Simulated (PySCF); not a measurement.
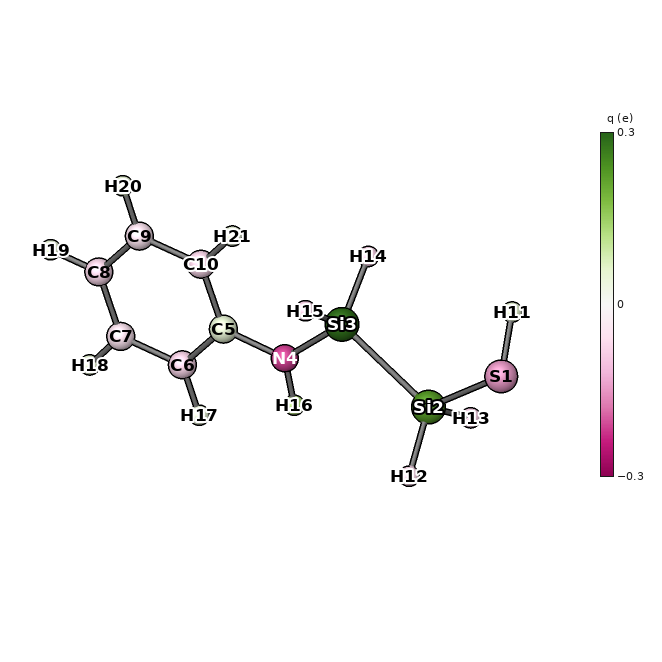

Atoms are coloured by their Hirshfeld charges. The geometry was computed by an optimisation with GFN2-xTB. No frequency run is at hand to confirm it as a minimum. Method: PBE0/pcSseg-1, gas phase (PySCF 2.14.0).

Give the Hirshfeld charges atom by atom.

```tsv
atom	value (e)
S1	−0.15
Si2	0.23
Si3	0.28
N4	−0.21
C5	0.05
C6	−0.07
C7	−0.05
C8	−0.07
C9	−0.05
C10	−0.07
H11	0.05
H12	−0.07
H13	−0.08
H14	−0.08
H15	−0.07
H16	0.12
H17	0.04
H18	0.05
H19	0.05
H20	0.05
H21	0.04
```

The geometry is semi-empirical. Around Si such bond lengths and angles can be off by a tenth of an ångström or more and by several degrees, and values that hang on the shape move with them.

Cost: the PBE0/pcSseg-1 NMR shielding run behind this (21 atoms in its input) took 2.2 min of wall time on one thread of Arm Neoverse N1, with a peak memory of 1.1 GiB. The host was shared, so the time is rough.
